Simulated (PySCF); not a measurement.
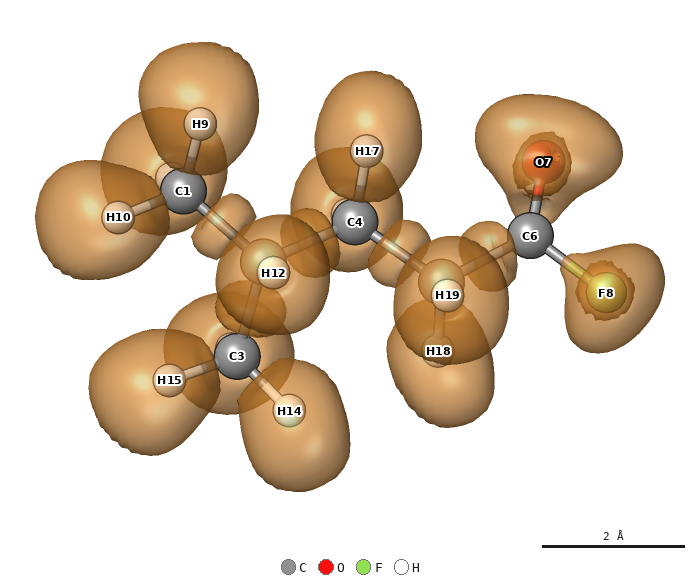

The picture shows: C$_{6}$H$_{11}$FO (SMILES CC(C)CCC(=O)F). Isosurface of the electron localisation function at 0.75 (orange), seen across its widest extent. Core shells and regions of very low density are left out.

Geometry: GFN2-xTB.

These are results of PBE0/pcSseg-1, SCF density, gas phase, non-relativistic in PySCF 2.14.0, not measurements.

```xyz
19

C    -1.8192    1.2825    0.4518
C    -0.8962    0.0656    0.4288
C    -1.5011   -1.0306   -0.4456
C     0.4915    0.4866   -0.0659
C     1.5330   -0.6244    0.0436
C     2.8979   -0.1368   -0.2919
O     3.2828    0.9340   -0.5978
F     3.8019   -1.1664   -0.2065
H    -1.4147    2.0606    1.0948
H    -2.8033    1.0088    0.8246
H    -1.9336    1.6900   -0.5503
H    -0.8004   -0.3163    1.4518
H    -1.5437   -0.7073   -1.4834
H    -0.9228   -1.9494   -0.3918
H    -2.5133   -1.2541   -0.1166
H     0.4225    0.8133   -1.1051
H     0.8357    1.3410    0.5204
H     1.3077   -1.4568   -0.6277
H     1.5656   -1.0311    1.0593
```

Where are the electrons localised?

The ELF exceeds this value in five regions between bonded C–C atoms (shared pairs), eleven regions around hydrogen nuclei, one region on F in which the atom's valence shell and bonds are merged and one region on O in which the atom's valence shell and bonds are merged. Along the contacts the grid gives the following. C–O (1.18 Å): the ELF peaks at about 0.85 between the atoms (a multiple bond). C–F (1.37 Å): the ELF peaks at about 0.80 between the atoms, as expected for a polar covalent bond.

Timing: the PBE0/pcSseg-1 NMR shielding run behind this (19 atoms in its input) needed 34 s on one thread of Arm Neoverse V2, with a peak memory of 0.84 GiB. The host was shared with other jobs.
